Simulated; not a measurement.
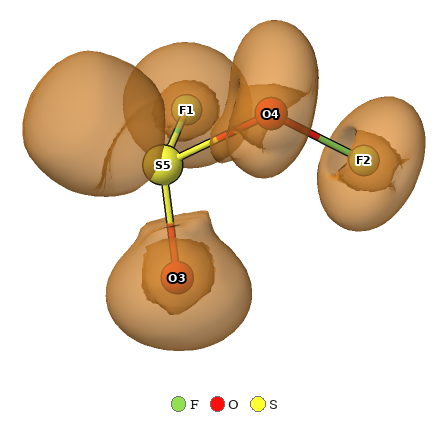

The picture shows: F₂O₂S. Isosurface of the electron localisation function at 0.75 (orange), seen at a tilt. Only the valence region is drawn (cores and ρ < 0.01 e/Å³ removed).

Geometry: r2SCAN-D4/def2-SVP.

All numbers below come from isolated molecule in a Gaussian basis; Kohn-Sham density functional theory, functional PBE0.

```csv
atom,x (Å),y (Å),z (Å)
F,-0.8235,0.5638,0.6870
F,1.8000,0.7987,-0.4300
O,-0.6414,0.3711,-1.7632
O,1.2259,-0.4922,-0.2027
S,-0.4369,-0.4183,-0.5635
```

> What do the ELF domains correspond to?

At this value the surface marks out two regions on O in which the atom's valence shell and bonds are merged, one lobe on S, pointing away from the bonds (lone pairs) and two regions wrapped around F (its lone pairs, merged into a ring or cap).

Values along some short contacts:
O–F (1.43 Å): the ELF peaks at about 0.70 between the atoms. S–O (1.45 Å): the ELF peaks at about 0.80 between the atoms (a polar covalent bond).

Run time: the run behind this (5 atoms in its input) took 24 s of wall time on one thread of AMD EPYC (Zen 3). Command: `dft run input.yaml --threads 1 --pin off --max-ram 2610MiB --events-out events.jsonl --progress --plain --runs-dir runs`. The host was shared with other jobs. The program was a development build.
